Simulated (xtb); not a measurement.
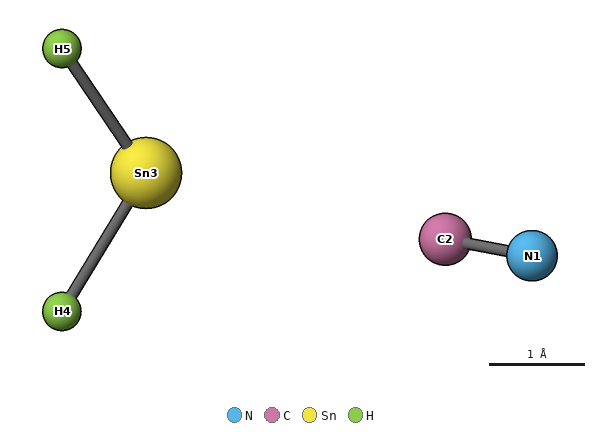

*The structure (ball-and-stick view, seen at a tilt; atoms are numbered from 1 in the order of the input). Sticks mark near contacts.*

## Property calculation of CH$_{2}$NSn (part 1 of 2)

- system: CH$_{2}$NSn, multiplicity 2
- method: GFN1-xTB, GBSA solvent acetone (xtb 6.7.1)

## Input file (coord)
```
$coord
      2.513721249882     -5.136861421831      6.326642438526  n
      1.894269026229     -3.843910807363      4.683336600552  c
      0.018141370796      0.625688319864     -1.674864264256  sn
     -3.115213516446      0.072187537961     -2.237435731557  h
      0.659514417494      3.674383476722     -0.817495521513  h
$end
```

Hardware: 1 thread of Intel Xeon @ 2.50GHz (Skylake/Cascade Lake), 160 GiB of memory available, shared host.

Launched with:
```bash
xtb coord --molden --gfn1 --uhf 1 --vfukui --gbsa acetone reference -P 1 > run.log 2> xtb.err
```

## Log
```
* xtb version 6.7.1
   ID    Z sym.   atoms
    1    7 n      1
    2    6 c      2
    3   50 sn     3
    4    1 h      4, 5

           -------------------------------------------------
          |                Calculation Setup                |
           -------------------------------------------------

          program call               : xtb coord --molden --gfn1 --uhf 1 --vfukui --gbsa acetone reference -P 1
          coordinate file            : coord
          omp threads                :                     1

molecular fragmentation (1/2 indicates fragments):
11222
# atoms in fragment 1/2:     2     3
 fragment masses (1/2) :       26.02      120.73
CMA distance (Bohr)    :   9.181
constraining FC (au)   :  0.0500
########################################################################
[WARNING] Please study the warnings concerning your input carefully
-1- prog_main_parseArguments: The use of '--gfn1' is discouraged, please use '--gfn 1' next time
########################################################################

           -------------------------------------------------
          |                 G F N 1 - x T B                 |
           -------------------------------------------------

      * Hamiltonian:
        H0-scaling (s, p, d)           1.850000    2.250000    2.000000
        zeta-weighting                 0.000000
      * Dispersion:
        s8                             2.400000
        a1                             0.630000
        a2                             5.000000
        s9                             0.000000
      * Repulsion:
        kExp                           1.500000
        rExp                           1.000000
      * Coulomb:
        alpha                          2.000000
        third order                    atomic
        anisotropic                    false
      * Halogen bond correction:
        rad-scale                      1.300000
        damping                        0.440000

      * Solvation model:               GBSA
        Solvent                        acetone
        Parameter file                 internal GFN1-xTB/GBSA
        Dielectric constant                2.0700E+01
        Reference state                gsolv=reference [X=1]
        Free energy shift                  1.5600E-03 Eh       9.7891E-01 kcal/mol
        Temperature                        2.9815E+02 K
        Density                            7.9000E-01 kg/L
        Solvent mass                       5.8080E+01 g/mol
        Interaction kernel             Still
        Born radius scaling (c1)           1.5487E+00
        Born radii integrator          GBOBC
        Born offset                        1.5254E-02 a0       2.8825E-02 AA
        H-bond correction              true
        Ion screening                  false
        Surface tension                    1.0000E-05 Eh       1.5569E+01 dyn/cm
        Grid points                               230 per atom

          ...................................................
          :                      SETUP                      :
          :.................................................:
          :  # basis functions                  22          :
          :  # atomic orbitals                  21          :
          :  # shells                           11          :
          :  # electrons                        15          :
          :  # halogen bonds                     0          :
          :  max. iterations                   250          :
          :  Hamiltonian                  GFN1-xTB          :
          :  restarted?                      false          :
          :  GBSA solvation                   true          :
          :  PC potential                    false          :
          :  electronic temp.          300.0000000     K    :
          :  accuracy                    1.0000000          :
          :  -> integral cutoff          0.2500000E+02      :
          :  -> integral neglect         0.1000000E-07      :
          :  -> SCF convergence          0.1000000E-05 Eh   :
          :  -> wf. convergence          0.2000000E-04 e    :
          :  Broyden damping             0.4000000          :
          :  net charge                          0          :
          :  unpaired electrons                  1          :
          ...................................................

 iter      E             dE          RMSdq      gap      omega  full diag
   1     -8.7629080 -0.876291E+01  0.468E+00    1.59       0.0  T
   2     -8.7560835  0.682444E-02  0.375E+00    2.79       1.0  T
   3     -8.7609488 -0.486530E-02  0.211E+00    1.81       1.0  T
   4     -8.7686020 -0.765313E-02  0.883E-01    2.41       1.0  T
   5     -8.7703434 -0.174149E-02  0.695E-01    2.56       1.0  T
   6     -8.6865217  0.838218E-01  0.318E+00    2.84       1.0  T
   7     -8.7677498 -0.812282E-01  0.966E-01    2.28       1.0  T
   8     -8.7696607 -0.191080E-02  0.750E-01    2.52       1.0  T
   9     -8.7485552  0.211054E-01  0.164E+00    2.80       1.0  T
  10     -8.7690351 -0.204799E-01  0.810E-01    2.47       1.0  T
  11     -8.7743489 -0.531379E-02  0.195E-01    2.69       1.0  T
  12     -8.7735741  0.774837E-03  0.343E-01    2.66       1.0  T
  13     -8.7747345 -0.116043E-02  0.295E-03    2.71      15.2  T
  14     -8.7747209  0.136617E-04  0.366E-02    2.71       1.2  T
  15     -8.7746591  0.618048E-04  0.871E-02    2.72       1.0  T
  16     -8.7747343 -0.752901E-04  0.523E-03    2.71       8.6  T
  17     -8.7747345 -0.127658E-06  0.367E-03    2.71      12.2  T
  18     -8.7747346 -0.131362E-06  0.377E-04    2.71     118.5  T
  19     -8.7747346  0.678362E-08  0.910E-04    2.71      49.1  T
  20     -8.7747346 -0.797243E-08  0.173E-04    2.71     258.6  T
  21     -8.7747346 -0.299186E-09  0.308E-06    2.71   14536.1  T

   *** convergence criteria satisfied after 21 iterations ***

         #    Occupation            Energy/Eh            Energy/eV
      -------------------------------------------------------------
         1        2.0000           -0.9447936             -25.7091
         2        2.0000           -0.7436273             -20.2351
         3        2.0000           -0.5295744             -14.4105
         4        2.0000           -0.4930259             -13.4159
         5        2.0000           -0.4930245             -13.4159
         6        2.0000           -0.4869239             -13.2499
         7        1.9518           -0.4142878             -11.2733
         8        1.0482           -0.4086214             -11.1192 (HOMO)
         9                         -0.3090092              -8.4086 (LUMO)
        10                         -0.2216009              -6.0301
        11                         -0.2215912              -6.0298
        12                         -0.1867907              -5.0828
        13                         -0.1771169              -4.8196
       ...                                ...                  ...
        21                          1.1221969              30.5365
      -------------------------------------------------------------
                  HL-Gap            0.0996122 Eh            2.7106 eV
             Fermi-level           -0.3851350 Eh          -10.4801 eV

 SCC (total)                   0 d,  0 h,  0 min,  0.005 sec
 SCC setup                      ...        0 min,  0.000 sec (  3.776%)
 Dispersion                     ...        0 min,  0.000 sec (  0.644%)
 classical contributions        ...        0 min,  0.000 sec (  0.449%)
 integral evaluation            ...        0 min,  0.001 sec ( 17.494%)
 iterations                     ...        0 min,  0.002 sec ( 49.358%)
 molecular gradient             ...        0 min,  0.001 sec ( 25.865%)
 printout                       ...        0 min,  0.000 sec (  2.185%)

         :::::::::::::::::::::::::::::::::::::::::::::::::::::
         ::                     SUMMARY                     ::
         :::::::::::::::::::::::::::::::::::::::::::::::::::::
         :: total energy              -8.676757246145 Eh    ::
         :: total w/o Gsasa/hb        -8.674303086870 Eh    ::
         :: gradient norm              0.065102669191 Eh/a0 ::
         :: HOMO-LUMO gap              2.710585931898 eV    ::
         ::.................................................::
         :: SCC energy                -8.774734607041 Eh    ::
         :: -> electrostatic           0.020210249999 Eh    ::
         :: -> Gsolv                  -0.010449409751 Eh    ::
         ::    -> Gelec               -0.007995250476 Eh    ::
         ::    -> Gsasa               -0.004008497186 Eh    ::
         ::    -> Ghb                 -0.000005660666 Eh    ::
         ::    -> Gshift               0.001559998577 Eh    ::
         :: repulsion energy           0.099018235211 Eh    ::
         :: dispersion energy         -0.001040874314 Eh    ::
         :: halogen bond corr.         0.000000000000 Eh    ::
         :: add. restraining           0.000000000000 Eh    ::
         :: total charge               0.000000000000 e     ::
         :::::::::::::::::::::::::::::::::::::::::::::::::::::

Fukui index Calculation

Run single point for reduced species

 iter      E             dE          RMSdq      gap      omega  full diag
   1     -9.1187503 -0.911875E+01  0.215E+00    2.71       0.0  T
   2     -9.1210332 -0.228290E-02  0.136E+00    1.31       1.0  T
   3     -9.1243461 -0.331289E-02  0.681E-01    0.61       1.0  T
   4     -9.1183215  0.602462E-02  0.117E+00    0.37       1.0  T
   5     -8.4503496  0.667972E+00  0.100E+01    0.72       1.0  T
   6     -8.4050113  0.453383E-01  0.108E+01    1.42       1.0  T
   7     -8.3903022  0.147091E-01  0.115E+01    2.28       1.0  T
   8     -9.1104479 -0.720146E+00  0.303E+00    3.15       1.0  T
   9     -9.1102443  0.203646E-03  0.323E+00    3.22       1.0  T
  10     -9.1156873 -0.544303E-02  0.286E+00    3.20       1.0  T
  11     -9.1225485 -0.686118E-02  0.760E-01    0.93       1.0  T
  12     -9.1244163 -0.186787E-02  0.220E-01    0.61       1.0  T
  13     -9.1224139  0.200246E-02  0.809E-01    0.99       1.0  T
  14     -9.1242970 -0.188309E-02  0.275E-01    0.64       1.0  T
  15     -9.1239400  0.356996E-03  0.409E-01    0.71       1.0  T
  16     -9.1245239 -0.583945E-03  0.149E-01    0.59       1.0  T
  17     -9.1244428  0.811414E-04  0.202E-01    0.61       1.0  T
  18     -9.1245965 -0.153713E-03  0.689E-02    0.53       1.0  T
  19     -9.1245974 -0.875323E-06  0.695E-02    0.57       1.0  T
  20     -9.1246068 -0.943769E-05  0.507E-02    0.53       1.0  T
  21     -9.1246163 -0.953876E-05  0.239E-02    0.55       1.9  T
  22     -9.1246173 -0.915192E-06  0.189E-02    0.54       2.4  T
  23     -9.1246189 -0.162888E-05  0.307E-03    0.55      14.6  T
  24     -9.1246189  0.297491E-07  0.392E-03    0.55      11.4  T
  25     -9.1246189 -0.714431E-07  0.269E-04    0.55     166.0  T
  26     -9.1246189 -0.329685E-09  0.375E-05    0.55    1191.1  T
  27     -9.1246189  0.160529E-10  0.698E-05    0.55     641.1  T
     SCC iter.                  ...        0 min,  0.003 sec
     gradient                   ...        0 min,  0.001 sec

Run single point for oxidized species

 iter      E             dE          RMSdq      gap      omega  full diag
   1     -8.2884345 -0.828843E+01  0.215E+00    0.15       0.0  T
   2     -8.1407836  0.147651E+00  0.592E+00    1.55       1.0  T
   3     -8.1544062 -0.136226E-01  0.516E+00    0.70       1.0  T
   4     -8.1683797 -0.139735E-01  0.482E+00    0.35       1.0  T
   5     -6.4341560  0.173422E+01  0.164E+01    0.00       1.0  T
   6     -6.4395425 -0.538647E-02  0.168E+01    0.00       1.0  T
   7     -6.4346577  0.488477E-02  0.172E+01    0.00       1.0  T
   8     -8.1008292 -0.166617E+01  0.827E+00    2.12       1.0  T
   9     -8.1332279 -0.323987E-01  0.838E+00    1.92       1.0  T
  10     -8.1328679  0.360030E-03  0.836E+00    2.00       1.0  T
  11     -8.0496629  0.832050E-01  0.512E+00    0.58       1.0  T
  12     -8.1812265 -0.131564E+00  0.367E+00    0.81       1.0  T
  13     -8.1590052  0.222213E-01  0.448E+00    0.75       1.0  T
  14     -8.3110643 -0.152059E+00  0.126E+00    0.14       1.0  T
  15     -8.1637650  0.147299E+00  0.439E+00    0.52       1.0  T
  16     -8.1896037 -0.258386E-01  0.369E+00    0.88       1.0  T
  17     -8.1955143 -0.591064E-02  0.378E+00    0.88       1.0  T
  18     -8.2600168 -0.645025E-01  0.261E+00    0.21       1.0  T
  19     -8.1571475  0.102869E+00  0.454E+00    0.78       1.0  T
  20     -8.1952542 -0.381067E-01  0.372E+00    0.89       1.0  T
  21     -8.2443591 -0.491049E-01  0.296E+00    0.17       1.0  T
  22     -8.2041946  0.401645E-01  0.346E+00    0.53       1.0  T
  23     -8.1869845  0.172100E-01  0.390E+00    0.28       1.0  T
  24     -8.1988794 -0.118949E-01  0.362E+00    0.73       1.0  T
  25     -8.2958199 -0.969404E-01  0.187E+00    0.14       1.0  T
  26     -8.2564913  0.393286E-01  0.257E+00    0.21       1.0  T
  27     -8.1692392  0.872521E-01  0.421E+00    0.40       1.0  T
  28     -8.1981300 -0.288908E-01  0.365E+00    0.76       1.0  T
  29     -8.3284568 -0.130327E+00  0.537E-01    0.13       1.0  T
  30     -8.1765762  0.151881E+00  0.409E+00    0.33       1.0  T
  31     -8.1985575 -0.219813E-01  0.363E+00    0.74       1.0  T
  32     -8.3262293 -0.127672E+00  0.703E-01    0.13       1.0  T
  33     -8.1766834  0.149546E+00  0.408E+00    0.33       1.0  T
  34     -8.1996410 -0.229576E-01  0.360E+00    0.69       1.0  T
  35     -8.3313289 -0.131688E+00  0.755E-02    0.12       1.0  T
  36     -8.2097176  0.121611E+00  0.357E+00    0.22       1.0  T
  37     -8.2019988  0.771881E-02  0.353E+00    0.59       1.0  T
  38     -8.3309440 -0.128945E+00  0.200E-01    0.12       1.0  T
  39     -8.2419913  0.889528E-01  0.303E+00    0.17       1.0  T
  40     -8.2060951  0.358962E-01  0.343E+00    0.48       1.0  T
  41     -8.3177171 -0.111622E+00  0.115E+00    0.13       1.0  T
  42     -8.3290840 -0.113668E-01  0.451E-01    0.13       1.0  T
  43     -8.2874160  0.416680E-01  0.210E+00    0.14       1.0  T
  44     -8.2169187  0.704973E-01  0.323E+00    0.35       1.0  T
```

Cost: the xtb run behind this (5 atoms in its input) took 0.15 s of wall time on one thread of Intel Xeon Platinum 8259CL (Skylake/Cascade Lake). The machine was shared, so the time is rough.
